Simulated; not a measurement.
Consider CH3Cl3Si···F3HSi.

```xyz
13

Si   -0.6860    1.1134   -1.1839
H    -0.5634   -2.7384    0.0323
Cl    0.6354   -0.2665   -1.9134
Cl   -2.3035    0.1053   -0.4529
Cl   -1.3109    2.2643   -2.7450
Si    0.5276   -2.4884    0.9677
C     0.0973    2.1416    0.1227
F     0.5008   -1.0018    1.4958
F     1.9284   -2.7432    0.2995
F     0.4094   -3.4339    2.2209
H    -0.6205    2.8732    0.4990
H     0.4256    1.5043    0.9455
H     0.9598    2.6701   -0.2884
```

The product side of a reaction path; geometry: PBE0-D4/def2-TZVP.

Level of theory: RKS PBE0-D4/def2-TZVPP.

> What will maps of the electron density and electron localisation function show?

C–Si (1.84 Å): ρ is about 1 e/Å³ halfway; the ELF peaks at about 0.95 between the atoms (localised, covalent bonding).
Si–Cl (2.04 Å): ρ is about 0.95 e/Å³ halfway; the ELF peaks at about 0.85 between the atoms (a polar covalent bond).
C–H (1.09 Å): ρ is about 2 e/Å³ halfway; the ELF climbs to about 1 towards the hydrogen, as it does in any bond to H: an ordinary covalent bond to hydrogen.

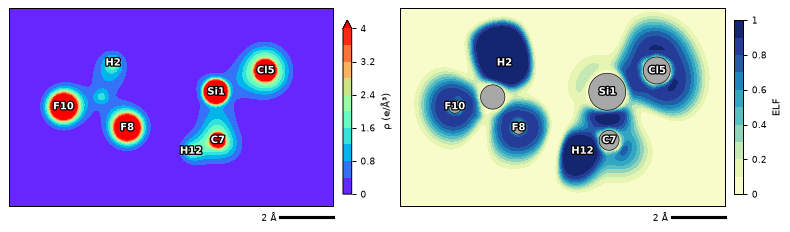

Computed electron density and electron localisation function on the plane of atoms Si1, C7 and H12, in this order. Grey discs cover the atomic cores in the ELF map. 

A run of the PBE0-D4/def2-TZVPP calculation behind this (13 atoms in its input) needed 17 s (wall time) on one NVIDIA H100 GPU, with 2 threads of AMD EPYC 7R13. The command was `dft run in.yaml --threads 2 --pin off --events-out ev --progress --plain --max-ram 32768MiB --backend cuda --devices 0, --max-vram 18GiB`. The host and GPU were shared, and the program was a development build.
